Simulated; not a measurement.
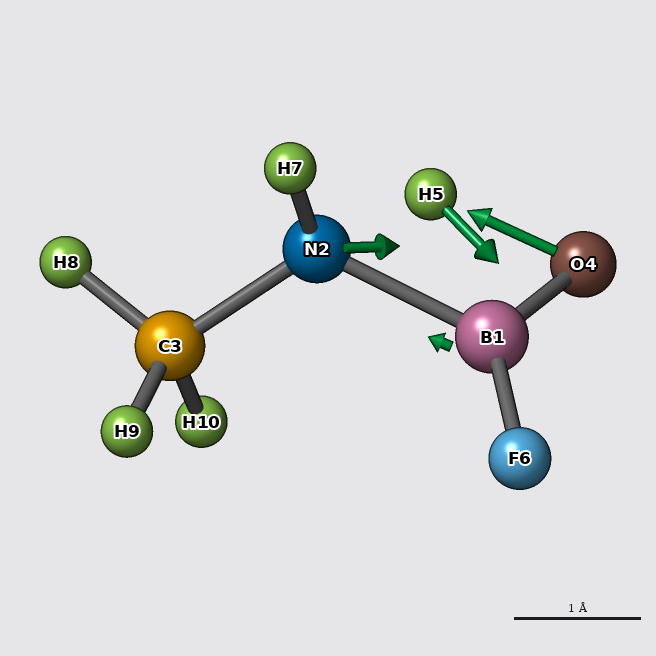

Arrows show the forces on the atoms, 1 Å of arrow for 1 eV/Å; forces under a tenth of the largest aren't drawn. Level of theory: PBE0-D4/def2-SVP.

On which atom is the force largest, and how large is it?

On O4: 0.79 eV/Å.

List the force components in the frame of the picture (x right, y up, z towards the viewer), in eV/Å.

```csv
atom,Fx,Fy,Fz
B1,−0.19,0.08,0.00
N2,0.45,0.02,−0.22
C3,0.00,0.04,−0.01
O4,−0.72,0.33,−0.03
H5,0.42,−0.43,0.27
F6,0.00,−0.01,0.01
H7,0.02,−0.01,−0.01
H8,−0.02,0.00,−0.01
H9,0.03,0.00,0.02
H10,0.01,−0.01,−0.01
```

Cost: the PBE0-D4/def2-SVP run behind this (10 atoms in its input) took 73 s of wall time on 4 threads of Arm Neoverse N1. The host was shared, so the time is rough. The program was a development build.
